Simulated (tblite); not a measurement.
C5H10ClGe: geometry relaxation (part 1 of 2)

C5H10ClGe, multiplicity 2, computed with GFN2-xTB geometry optimisation, gas phase (tblite 0.8.0).

It belongs to a series of runs on one base structure; here: H removed from Ge.

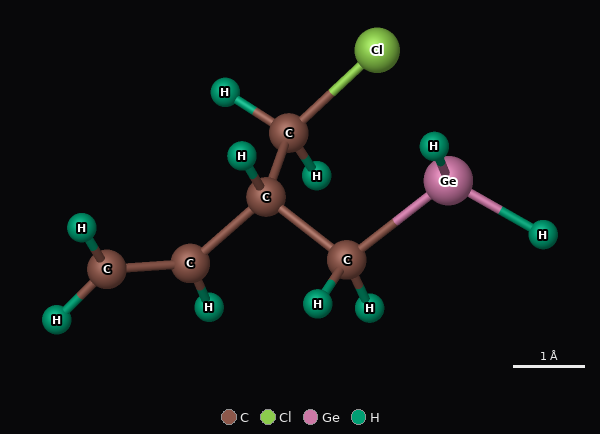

Figure 1. The structure as given in the input (ball-and-stick view, seen at a tilt). Sticks mark near contacts. Bond lengths as drawn: C–C 1.31 to 1.51 Å, C–Cl 1.78 Å, C–Ge 1.94 Å, C–H 1.08 to 1.12 Å and Ge–H 1.54 to 1.55 Å.

Summary

| quantity | value |
| --- | --- |
| outcome | converged |
| total energy | −604.1758 eV |
| hardware | 1 CPU thread, shared host |
| wall time | 1 s |
| peak memory | 0.18 GiB |

Input
```
{"job": {"kind": "relax", "xc": "GFN2-xTB", "basis": "xTB"}, "charge": 0, "multiplicity": 2}
C     -2.600800    -0.359600     0.214700
C     -1.521600    -0.016100    -0.443000
C     -0.177200     0.183300     0.225500
C      0.217200     1.611600    -0.051900
Cl     1.790500     1.984000     0.692500
C      0.732300    -0.824700    -0.426600
Ge     2.495800    -0.633800     0.355200
H     -2.670400    -0.516200     1.287400
H     -3.527700    -0.488000    -0.353200
H     -1.543100     0.124100    -1.508800
H     -0.232100     0.002500     1.304700
H      0.323700     1.745800    -1.136500
H     -0.527400     2.297800     0.396000
H      0.755000    -0.764200    -1.519500
H      0.286300    -1.817100    -0.155900
H      3.562900    -1.205400    -0.619800
H      2.629500    -1.312100     1.729300
```

The first line tells a small driver script what to run in tblite; the rest is the geometry in Å.

Launch command:
```bash
OMP_NUM_THREADS=1 python <driver script> task.json out
```

The program's output
```
step      E/eV     max force
  0    -603.42448    2.126
  1    -603.58206    1.410
  2    -603.70967    1.085
  3    -603.81077    1.040
  4    -603.87720    0.571
  5    -603.91158    0.592
  6    -603.94775    0.671
  7    -603.97797    0.552
  8    -604.00655    0.573
  9    -604.03355    0.549
 10    -604.05576    0.348
 11    -604.06866    0.235
 12    -604.07689    0.227
 13    -604.08368    0.201
 14    -604.08893    0.172
 15    -604.09298    0.136
 16    -604.09634    0.160
 17    -604.09906    0.146
 18    -604.10094    0.100
 19    -604.10232    0.091
 20    -604.10382    0.124
 21    -604.10613    0.198
 22    -604.10947    0.219
 23    -604.11314    0.157
 24    -604.11614    0.113
 25    -604.11853    0.141
 26    -604.12089    0.176
 27    -604.12345    0.149
 28    -604.12583    0.155
 29    -604.12794    0.121
 30    -604.13019    0.136
 31    -604.13277    0.156
 32    -604.13535    0.147
 33    -604.13772    0.140
 34    -604.14019    0.134
 35    -604.14298    0.148
 36    -604.14575    0.125
 37    -604.14806    0.150
 38    -604.14991    0.138
 39    -604.15179    0.102
 40    -604.15379    0.113
 41    -604.15544    0.085
 42    -604.15667    0.113
 43    -604.15786    0.118
 44    -604.15915    0.085
 45    -604.16026    0.089
 46    -604.16108    0.062
 47    -604.16171    0.062
 48    -604.16241    0.084
 49    -604.16318    0.072
 50    -604.16380    0.066
 51    -604.16425    0.046
 52    -604.16472    0.060
 53    -604.16529    0.068
 54    -604.16590    0.056
 55    -604.16643    0.054
 56    -604.16692    0.055
 57    -604.16747    0.068
 58    -604.16800    0.058
 59    -604.16837    0.041
 60    -604.16858    0.037
 61    -604.16872    0.032
 62    -604.16887    0.032
 63    -604.16900    0.025
 64    -604.16912    0.028
 65    -604.16926    0.027
 66    -604.16944    0.033
 67    -604.16967    0.035
 68    -604.16988    0.040
 69    -604.17005    0.031
 70    -604.17022    0.025
 71    -604.17039    0.027
 72    -604.17055    0.029
 73    -604.17069    0.028
 74    -604.17084    0.036
 75    -604.17105    0.035
 76    -604.17134    0.038
 77    -604.17167    0.045
 78    -604.17200    0.040
 79    -604.17232    0.045
 80    -604.17267    0.051
 81    -604.17301    0.037
 82    -604.17323    0.031
 83    -604.17339    0.036
 84    -604.17360    0.046
 85    -604.17389    0.059
 86    -604.17420    0.052
 87    -604.17441    0.029
 88    -604.17454    0.029
 89    -604.17468    0.033
 90    -604.17487    0.045
 91    -604.17502    0.032
 92    -604.17511    0.020
 93    -604.17516    0.017
 94    -604.17521    0.017
 95    -604.17526    0.016
 96    -604.17530    0.013
 97    -604.17533    0.012
 98    -604.17536    0.012
 99    -604.17539    0.013
100    -604.17544    0.017
101    -604.17549    0.017
102    -604.17553    0.014
103    -604.17557    0.014
104    -604.17561    0.014
105    -604.17565    0.020
106    -604.17570    0.019
107    -604.17575    0.016
108    -604.17578    0.016
109    -604.17581    0.017
110    -604.17583    0.013
111    -604.17585    0.010
```

Trajectory as extended XYZ (Å, eV, eV/Å), 28 of the 112 frames kept, from step=0 to step=111
```
17
Properties=species:S:1:pos:R:3:forces:R:3 step=0 energy=-603.42448
C    -2.6008   -0.3596    0.2147   -1.2940  -0.2030  -0.1620
C    -1.5216   -0.0161   -0.4430    0.4640   0.2610   0.8170
C    -0.1772    0.1833    0.2255   -0.8940   0.0140  -0.7520
C     0.2172    1.6116   -0.0519    0.0430   0.3780   0.1320
Cl    1.7905    1.9840    0.6925   -0.6180   1.1410   0.1010
C     0.7323   -0.8247   -0.4266   -0.5020  -1.4950   0.2780
Ge    2.4958   -0.6338    0.3552    2.0240   0.6440   0.1030
H    -2.6704   -0.5162    1.2874    0.1840   0.0680  -0.3660
H    -3.5277   -0.4880   -0.3532    0.2590  -0.0710   0.4450
H    -1.5431    0.1241   -1.5088    0.0540   0.0280  -0.1420
H    -0.2321    0.0025    1.3047   -0.0820   0.0280  -0.1280
H     0.3237    1.7458   -1.1365   -0.0660   0.2480   0.3200
H    -0.5274    2.2978    0.3960    0.4160  -0.1880  -0.4020
H     0.7550   -0.7642   -1.5195   -0.0780   0.1750   0.2360
H     0.2863   -1.8171   -0.1559    0.4160   0.4390  -0.3940
H     3.5629   -1.2054   -0.6198   -0.1440  -0.8130   0.0560
H     2.6295   -1.3121    1.7293   -0.1820  -0.6530  -0.1440
17
Properties=species:S:1:pos:R:3:forces:R:3 step=4 energy=-603.87720
C    -2.6484   -0.3600    0.2064    0.0580   0.0420   0.0200
C    -1.5501    0.0025   -0.4175    0.1560  -0.0420  -0.2180
C    -0.2033    0.1741    0.2016    0.2660   0.0550   0.2160
C     0.2229    1.6166   -0.0515   -0.1890   0.0060  -0.0850
Cl    1.7297    2.1126    0.7122    0.0770   0.1270   0.1570
C     0.7409   -0.8623   -0.4011    0.2910   0.3340   0.1500
Ge    2.6546   -0.5557    0.3634   -0.5170  -0.0200  -0.0280
H    -2.6598   -0.5132    1.2660   -0.1010  -0.0490   0.2220
H    -3.5573   -0.5057   -0.3352   -0.3210  -0.0790  -0.0170
H    -1.5398    0.1255   -1.4900   -0.1220   0.0770  -0.1440
H    -0.2465    0.0091    1.2787   -0.1070  -0.0100   0.1770
H     0.3209    1.7825   -1.1183    0.0970   0.1020  -0.2120
H    -0.5105    2.2983    0.3610   -0.3540   0.0990  -0.0310
H     0.7495   -0.7530   -1.4883    0.1250   0.0150   0.0280
H     0.3120   -1.8454   -0.1786    0.4150   0.0400   0.0580
H     3.5634   -1.3228   -0.6247    0.1380  -0.5520  -0.0520
H     2.6149   -1.3912    1.7060    0.0870  -0.1450  -0.2390
17
Properties=species:S:1:pos:R:3:forces:R:3 step=8 energy=-604.00655
C    -2.6577   -0.3556    0.2034   -0.0020  -0.0770   0.0260
C    -1.5492   -0.0076   -0.4282   -0.0590  -0.0220   0.0700
C    -0.1929    0.1845    0.2170   -0.2800   0.0760  -0.1350
C     0.1992    1.6406   -0.0616   -0.0010   0.0740   0.0890
Cl    1.7019    2.1796    0.7430   -0.2150  -0.2080  -0.0480
C     0.7827   -0.8251   -0.3779   -0.2530   0.0690  -0.1020
Ge    2.6508   -0.5507    0.3483    0.4250  -0.3520  -0.1540
H    -2.6742   -0.5172    1.2746    0.0040   0.0320  -0.1760
H    -3.5981   -0.5202   -0.3148    0.2990   0.0880   0.1220
H    -1.5590    0.1404   -1.5050    0.0080  -0.0240   0.1370
H    -0.2711    0.0149    1.2996    0.0160   0.1210  -0.1270
H     0.3366    1.8114   -1.1347   -0.0130  -0.0550   0.1820
H    -0.5683    2.3089    0.3319   -0.0770  -0.0370  -0.1380
H     0.7778   -0.7385   -1.4649    0.1170   0.1510  -0.0730
H     0.4143   -1.8366   -0.1687    0.2390   0.1320   0.1750
H     3.5749   -1.4675   -0.6208   -0.2320   0.0130   0.2270
H     2.6255   -1.4492    1.6490    0.0240   0.0190  -0.0730
17
Properties=species:S:1:pos:R:3:forces:R:3 step=12 energy=-604.07689
C    -2.6564   -0.3634    0.2078   -0.0100  -0.0110   0.0470
C    -1.5568   -0.0125   -0.4290    0.0000   0.0480   0.0160
C    -0.2128    0.2026    0.2116    0.1330  -0.0440  -0.0300
C     0.1719    1.6603   -0.0587   -0.0850  -0.0430  -0.0470
Cl    1.6533    2.1822    0.7629   -0.0170  -0.1760   0.1110
C     0.7901   -0.7805   -0.3784    0.2250   0.0110  -0.0270
Ge    2.7028   -0.5977    0.3156   -0.0310   0.1390   0.0770
H    -2.6804   -0.5176    1.2704    0.0820  -0.0260   0.1470
H    -3.5929   -0.5182   -0.2950   -0.0470   0.0010  -0.1270
H    -1.5720    0.1452   -1.4987   -0.0060  -0.0360  -0.0550
H    -0.2864    0.0402    1.2924    0.0070   0.0430  -0.0260
H     0.3442    1.8215   -1.1221   -0.0450  -0.0220  -0.0530
H    -0.6244    2.3156    0.2913   -0.0270   0.0630  -0.0110
H     0.8121   -0.7015   -1.4653   -0.0640   0.0740  -0.0420
H     0.5174   -1.8095   -0.1312   -0.0840   0.1000   0.0160
H     3.5443   -1.5697   -0.5851   -0.0620  -0.1340  -0.0660
H     2.6390   -1.4850    1.6014    0.0290   0.0130   0.0700
17
Properties=species:S:1:pos:R:3:forces:R:3 step=16 energy=-604.09634
C    -2.6544   -0.3671    0.2169    0.0340   0.0180  -0.0230
C    -1.5576   -0.0129   -0.4270    0.0330  -0.1000  -0.0240
C    -0.2065    0.2033    0.2029   -0.0830   0.0610   0.0160
C     0.1554    1.6618   -0.0649    0.0530   0.0240  -0.0150
Cl    1.6347    2.1395    0.7876   -0.0250  -0.0230   0.0570
C     0.8159   -0.7622   -0.3856   -0.1420   0.0700   0.0250
Ge    2.7179   -0.5932    0.3189    0.0420   0.0080  -0.0140
H    -2.6671   -0.5219    1.2855    0.0020  -0.0060  -0.0900
H    -3.5867   -0.5144   -0.3059    0.0470  -0.0030   0.0880
H    -1.5769    0.1375   -1.5005   -0.0250  -0.0320   0.0330
H    -0.2845    0.0538    1.2844    0.0450  -0.0370   0.0080
H     0.3369    1.8185   -1.1276    0.0020   0.0390  -0.0350
H    -0.6407    2.3253    0.2781    0.0460  -0.0230  -0.0090
H     0.8123   -0.6780   -1.4743    0.0340  -0.0090   0.0330
H     0.5286   -1.7815   -0.1199    0.0000  -0.0050  -0.0900
H     3.5179   -1.6123   -0.5851   -0.0600  -0.0450  -0.0290
H     2.6479   -1.4843    1.6064   -0.0050   0.0620   0.0700
17
Properties=species:S:1:pos:R:3:forces:R:3 step=21 energy=-604.10613
C    -2.6471   -0.3704    0.2171   -0.0700  -0.0430   0.0260
C    -1.5528   -0.0262   -0.4319   -0.0440   0.0480   0.0280
C    -0.2120    0.2125    0.2011    0.0350  -0.0780  -0.0480
C     0.1556    1.6656   -0.0710    0.0180   0.0590   0.0340
Cl    1.6207    2.1157    0.8170    0.0250   0.0360   0.0000
C     0.8111   -0.7443   -0.3847    0.1270  -0.1430  -0.0510
Ge    2.7283   -0.5932    0.3131   -0.1060  -0.0280   0.0060
H    -2.6572   -0.5266    1.2822    0.0210   0.0050   0.0380
H    -3.5835   -0.5178   -0.2930   -0.0090  -0.0350   0.0020
H    -1.5829    0.1215   -1.5022    0.0290  -0.0140  -0.0670
H    -0.2749    0.0546    1.2817   -0.0400   0.0240   0.0250
H     0.3394    1.8297   -1.1340    0.0640   0.0010   0.0430
H    -0.6368    2.3310    0.2692   -0.0290   0.0390   0.0120
H     0.8213   -0.6620   -1.4726    0.0130   0.0520  -0.0160
H     0.5302   -1.7717   -0.1396   -0.0060   0.0300  -0.0190
H     3.4826   -1.6482   -0.5924   -0.0340  -0.0490  -0.0030
H     2.6512   -1.4583    1.6300    0.0070   0.0980  -0.0100
17
Properties=species:S:1:pos:R:3:forces:R:3 step=25 energy=-604.11853
C    -2.6440   -0.3873    0.2208    0.0250   0.0450   0.0190
C    -1.5573   -0.0316   -0.4389    0.0170  -0.0550   0.0060
C    -0.2105    0.2127    0.1907   -0.0380   0.0390  -0.0040
C     0.1594    1.6743   -0.0672    0.0110  -0.0250   0.0290
Cl    1.6075    2.1022    0.8612    0.0460   0.0140  -0.0190
C     0.8222   -0.7408   -0.3948   -0.1120   0.0710  -0.0490
Ge    2.7239   -0.6100    0.2958    0.0100   0.0830   0.0180
H    -2.6379   -0.5321    1.2889    0.0160   0.0210   0.0070
H    -3.5918   -0.5390   -0.2684    0.0540  -0.0460  -0.0290
H    -1.5836    0.0889   -1.5166   -0.0040   0.0270   0.0710
H    -0.2724    0.0617    1.2749   -0.0500  -0.0190  -0.0550
H     0.3700    1.8532   -1.1230    0.0620  -0.0440   0.0420
H    -0.6332    2.3496    0.2583   -0.0180  -0.0640   0.0260
H     0.8457   -0.6228   -1.4783   -0.0010  -0.0150  -0.0740
H     0.5290   -1.7700   -0.1809   -0.0230  -0.0100  -0.0110
H     3.4107   -1.7162   -0.5984    0.0100  -0.0650   0.0570
H     2.6552   -1.3805    1.6659   -0.0050   0.0450  -0.0360
17
Properties=species:S:1:pos:R:3:forces:R:3 step=29 energy=-604.12794
C    -2.6387   -0.3915    0.2294    0.0150  -0.0320  -0.0070
C    -1.5576   -0.0412   -0.4403   -0.0050   0.0940  -0.0040
C    -0.2149    0.2167    0.1811    0.0390  -0.0180   0.0230
C     0.1678    1.6755   -0.0561    0.0150  -0.0090  -0.0190
Cl    1.6145    2.0931    0.8834   -0.0270  -0.0200   0.0230
C     0.8098   -0.7331   -0.4173    0.0740  -0.0040   0.0120
Ge    2.7136   -0.6026    0.2833    0.0220   0.0000  -0.1170
H    -2.6207   -0.5288    1.2980   -0.0220   0.0270   0.0120
H    -3.5812   -0.5667   -0.2607    0.0100  -0.0330   0.0060
H    -1.5843    0.0738   -1.5149   -0.0460   0.0190  -0.0520
H    -0.2837    0.0588    1.2611    0.0170  -0.0660   0.0500
H     0.4079    1.8551   -1.1036   -0.0210   0.0020  -0.0290
H    -0.6317    2.3460    0.2619    0.0340  -0.0130   0.0100
H     0.8568   -0.6015   -1.5013   -0.0890  -0.0230   0.0280
H     0.5151   -1.7664   -0.2150    0.0030   0.0550  -0.0460
H     3.3654   -1.7670   -0.5835    0.0140   0.0030   0.1200
H     2.6549   -1.3080    1.6847   -0.0330   0.0180  -0.0100
17
Properties=species:S:1:pos:R:3:forces:R:3 step=33 energy=-604.13772
C    -2.6279   -0.4008    0.2358   -0.0180   0.0090  -0.0150
C    -1.5586   -0.0299   -0.4429    0.0000  -0.0550   0.0010
C    -0.2122    0.2183    0.1779   -0.0150  -0.0110  -0.0250
C     0.1793    1.6734   -0.0481    0.0120   0.0210   0.0220
Cl    1.6146    2.0796    0.9108    0.0160  -0.0290   0.0360
C     0.8104   -0.7205   -0.4381   -0.0330  -0.0440  -0.0280
Ge    2.7145   -0.5941    0.2456   -0.0120  -0.0350   0.1150
H    -2.6107   -0.5172    1.3081    0.0040  -0.0070  -0.0450
H    -3.5660   -0.6033   -0.2527   -0.0100   0.0060   0.0240
H    -1.5985    0.0691   -1.5206    0.0040   0.0360   0.0250
H    -0.2898    0.0378    1.2563    0.0820  -0.0010  -0.0290
H     0.4377    1.8554   -1.0916   -0.0660   0.0100  -0.0040
H    -0.6241    2.3381    0.2671    0.0230   0.0680  -0.0080
H     0.8409   -0.5860   -1.5210   -0.0610   0.0480  -0.0250
H     0.5081   -1.7517   -0.2547    0.0340  -0.0720   0.0390
H     3.3308   -1.8226   -0.5309    0.0730  -0.0440   0.0120
H     2.6446   -1.2334    1.6891   -0.0320   0.1000  -0.0930
17
Properties=species:S:1:pos:R:3:forces:R:3 step=37 energy=-604.14806
C    -2.6185   -0.4118    0.2391   -0.0240   0.0130   0.0060
C    -1.5588   -0.0290   -0.4469    0.0010  -0.0280   0.0110
C    -0.2096    0.2161    0.1685    0.0010   0.0090   0.0070
C     0.1967    1.6729   -0.0334   -0.0520  -0.0310  -0.0100
Cl    1.6232    2.0478    0.9521   -0.0020  -0.0340  -0.0370
C     0.8006   -0.7207   -0.4723   -0.0350   0.0290  -0.0130
Ge    2.7041   -0.5956    0.2190    0.0060   0.0430  -0.1440
H    -2.5956   -0.5073    1.3114    0.0220  -0.0590   0.0280
H    -3.5535   -0.6454   -0.2373   -0.0660   0.0470  -0.0260
H    -1.6116    0.0697   -1.5240    0.0460   0.0180   0.0240
H    -0.2712    0.0114    1.2432    0.0240   0.0360  -0.0160
H     0.4579    1.8599   -1.0759    0.0080   0.0300   0.0290
H    -0.6006    2.3484    0.2758    0.0140   0.0190   0.0240
H     0.8054   -0.5567   -1.5518    0.0260  -0.0400  -0.0170
H     0.4989   -1.7550   -0.2990    0.0310  -0.0210   0.0060
H     3.3057   -1.8882   -0.4639    0.0610  -0.0210   0.0300
H     2.6198   -1.1043    1.6854   -0.0610  -0.0080   0.0980
17
Properties=species:S:1:pos:R:3:forces:R:3 step=41 energy=-604.15544
C    -2.6249   -0.4103    0.2393   -0.0070  -0.0320   0.0080
C    -1.5607   -0.0313   -0.4422   -0.0300   0.0480   0.0170
C    -0.2096    0.2117    0.1676   -0.0060  -0.0240  -0.0060
C     0.1942    1.6681   -0.0293    0.0340   0.0370  -0.0060
Cl    1.6318    2.0297    0.9463    0.0120  -0.0100  -0.0250
C     0.7906   -0.7253   -0.4881    0.0600  -0.0250  -0.0120
Ge    2.7015   -0.5861    0.1909    0.0210  -0.0160   0.0780
H    -2.5933   -0.5176    1.3118   -0.0240  -0.0610  -0.0220
H    -3.5616   -0.6405   -0.2412    0.0140   0.0760   0.0350
H    -1.6062    0.0889   -1.5167   -0.0050  -0.0170  -0.0120
H    -0.2520    0.0049    1.2405   -0.0300  -0.0010   0.0470
H     0.4510    1.8630   -1.0698    0.0110   0.0230  -0.0320
H    -0.5883    2.3559    0.2899   -0.0350  -0.0440   0.0310
H     0.7804   -0.5666   -1.5680    0.0120  -0.0520  -0.0170
H     0.5073   -1.7638   -0.2990    0.0000   0.0540  -0.0250
H     3.3440   -1.8990   -0.4236    0.0060  -0.0170  -0.0160
H     2.5886   -1.0699    1.6820   -0.0320   0.0610  -0.0430
17
Properties=species:S:1:pos:R:3:forces:R:3 step=45 energy=-604.16026
C    -2.6264   -0.4158    0.2415    0.0390   0.0380  -0.0050
C    -1.5646   -0.0253   -0.4378    0.0490  -0.0380  -0.0180
C    -0.2076    0.2071    0.1654    0.0430   0.0310  -0.0120
C     0.1985    1.6682   -0.0279   -0.0110  -0.0520  -0.0020
Cl    1.6427    2.0136    0.9403    0.0180   0.0290  -0.0070
C     0.7932   -0.7279   -0.5016   -0.0290   0.0350   0.0230
Ge    2.7023   -0.5839    0.1838    0.0300  -0.0170  -0.0130
H    -2.5943   -0.5419    1.3108   -0.0040  -0.0370   0.0170
H    -3.5687   -0.6215   -0.2354   -0.0200   0.0260  -0.0120
H    -1.6044    0.0937   -1.5138   -0.0530   0.0260   0.0270
H    -0.2464    0.0013    1.2428   -0.0020  -0.0060  -0.0890
H     0.4530    1.8731   -1.0690   -0.0410  -0.0010   0.0290
H    -0.5847    2.3499    0.3068    0.0140  -0.0430  -0.0060
H     0.7722   -0.5819   -1.5838    0.0200   0.0220   0.0230
H     0.5079   -1.7628   -0.3110   -0.0030  -0.0440   0.0210
H     3.3607   -1.9134   -0.4019   -0.0380   0.0210   0.0250
H     2.5595   -1.0204    1.6807   -0.0120   0.0120  -0.0020
17
Properties=species:S:1:pos:R:3:forces:R:3 step=49 energy=-604.16318
C    -2.6237   -0.4128    0.2433   -0.0220  -0.0170   0.0130
C    -1.5606   -0.0271   -0.4371   -0.0370   0.0120   0.0000
C    -0.2013    0.2051    0.1597   -0.0240  -0.0540  -0.0060
C     0.2008    1.6634   -0.0264    0.0120   0.0290  -0.0030
Cl    1.6511    2.0136    0.9335   -0.0080   0.0130  -0.0210
C     0.7958   -0.7296   -0.5052    0.0370  -0.0580  -0.0200
Ge    2.7079   -0.5840    0.1766   -0.0370   0.0190   0.0150
H    -2.5960   -0.5620    1.3109    0.0290   0.0020  -0.0170
H    -3.5713   -0.6035   -0.2339    0.0430   0.0260   0.0000
H    -1.6154    0.1048   -1.5095   -0.0160   0.0340  -0.0260
H    -0.2444   -0.0034    1.2321    0.0190  -0.0300   0.0570
H     0.4448    1.8778   -1.0660   -0.0100   0.0010  -0.0340
H    -0.5837    2.3373    0.3155   -0.0150   0.0060   0.0250
H     0.7715   -0.5858   -1.5869    0.0210   0.0130  -0.0060
H     0.5117   -1.7663   -0.3104    0.0140   0.0160   0.0060
H     3.3643   -1.9198   -0.3828   -0.0250  -0.0130   0.0100
H     2.5414   -0.9955    1.6767    0.0170   0.0000   0.0100
```

Hardware: one thread of AMD EPYC 7B13. The machine was shared with other jobs.
